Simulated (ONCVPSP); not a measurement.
## Pseudopotential generation, with input and output: Cf

- system: californium (Cf, Z = 98), core [Xe] 4f14 5d10, reference valence 5f10 6s2 6p6 7s2, valence charge 20.
- method: ONCV potential, LDA (Perdew-Zunger), fully relativistic, made with ONCVPSP 4.0.1

### Input
```
# ATOM AND REFERENCE CONFIGURATION
# atsym  z   nc   nv     iexc    psfile
  Cf 98.00   13    4        3      upf
#
#   n    l    f
    1    0    2.00
    2    0    2.00
    2    1    6.00
    3    0    2.00
    3    1    6.00
    3    2   10.00
    4    0    2.00
    4    1    6.00
    4    2   10.00
    4    3   14.00
    5    0    2.00
    5    1    6.00
    5    2   10.00
    5    3   10.00
    6    0    2.00
    6    1    6.00
    7    0    2.00
#
# PSEUDOPOTENTIAL AND OPTIMIZATION
# lmax
    3
#
#   l,   rc,      ep,       ncon, nbas, qcut
    0    1.75    0.00    3    7    8.00
    1    0.80    0.00    4    7    9.50
    2    1.80    0.13    3    6    5.00
    3    1.60    0.00    4    8    8.80
#
# LOCAL POTENTIAL
# lloc, lpopt,  rc(5),   dvloc0
    4    5    0.75   -1.00
#
# VANDERBILT-KLEINMAN-BYLANDER PROJECTORs
# l, nproj, debl
    0    2    4.00
    1    2    3.20
    2    2    3.80
    3    2    2.60
#
# MODEL CORE CHARGE
# icmod, fcfact, rcfact
    3    1.50    1.65
#
# LOG DERIVATIVE ANALYSIS
# epsh1, epsh2, depsh
   -4.00    5.00    0.02
#
# OUTPUT GRID
# rlmax, drl
    6.00    0.01
#
# TEST CONFIGURATIONS
# ncnf
    4
# nvcnf
#   n    l    f
    4
    5    3   10.00
    6    0    2.00
    6    1    6.00
    7    0    1.00
#
    4
    5    3   10.00
    6    0    2.00
    6    1    6.00
    7    0    0.00
#
    4
    5    3    9.00
    6    0    2.00
    6    1    6.00
    7    0    0.00
#
    5
    5    3   10.00
    6    0    2.00
    6    1    6.00
    7    0    1.00
    6    2    1.00
#
```

Hardware: 1 CPU thread, shared host.

Command:
```bash
oncvpspr.x < Cf.dat > Cf.out
```

### Log (extracts)
```
ONCVPSP  (Optimized Norm-Conservinng Vanderbilt PSeudopotential)
relativistic version 4.0.1

#   n    l    f        energy (Ha)
    1    0    2.00    -4.9742247D+03
    2    0    2.00    -9.5196865D+02
    2    1    6.00    -7.2595632D+02    -9.1954612D+02
    3    0    2.00    -2.4500945D+02
    3    1    6.00    -1.8497479D+02    -2.3032193D+02
    3    2   10.00    -1.5355937D+02    -1.6239766D+02
    4    0    2.00    -6.4605728D+01
    4    1    6.00    -4.5677645D+01    -5.7883292D+01
    4    2   10.00    -3.3006710D+01    -3.5193849D+01
    4    3   14.00    -1.8580565D+01    -1.9180123D+01
    5    0    2.00    -1.4721559D+01
    5    1    6.00    -8.8649126D+00    -1.1987449D+01
    5    2   10.00    -4.4395836D+00    -4.9024729D+00
    5    3   10.00    -1.2505831D-01    -1.8447905D-01
    6    0    2.00    -2.0668447D+00
    6    1    6.00    -7.8758851D-01    -1.2651861D+00
    7    0    2.00    -1.5423119D-01

Reference configufation results
  iterations    30
  all-electron total energy (Ha)   -3.30929469D+04

Begin loop to  construct optimized pseudo wave functions
and semi-local pseudopoentials for all angular momenta

Calculating optimized projector #   1

 for l=   0

    Fraction of norm inside rc  0.861354
    Optimizing pswf for qcut=   8.00 a_B^-1,  ecut=  32.00 Ha
    Residual kinetic energy error=  2.80D-07 Ha
 ERROR pspot:  first pseudo wave function has node,          program will stop
 ERROR pspot: try changing psp parameters for this l
```

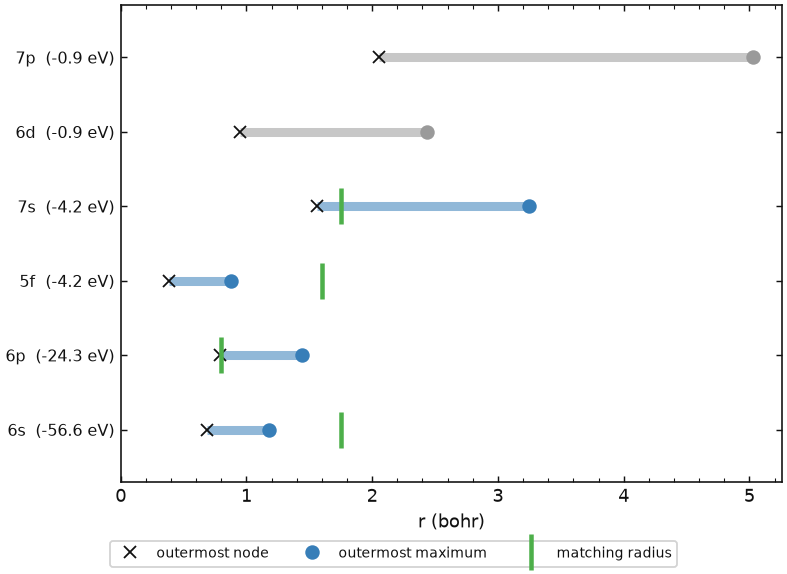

Fig. 1: Outer shells of the all-electron reference atom: each bar runs from the outermost node (or the nucleus) to the outermost maximum of u(r); the tick is the radius chosen for the pseudo-wave. Shells without a tick have no pseudo-wave of their own. Levels, nodes and maxima are from ld1.x, scalar-relativistic.

- Radii against the shells: 6s: 1.75 bohr, outside the maximum; 6p: 0.80 bohr, between node and maximum; 5f: 1.60 bohr, outside the maximum; 7s: 1.75 bohr, between node and maximum.

### What the run reported

| quantity | value |
| --- | --- |
| outcome | ended with an error |

### What went wrong

The generator stopped with the message “ERROR pspot: first pseudo wave function has node, program will stop”. In words: the optimised pseudo-wave of the first projector has a node, so the radial equation cannot be inverted for a potential. It was at work on the s channel when it stopped.

The ONCVPSP run behind this lasted 0.28 s of wall time on one thread (processor not recorded).
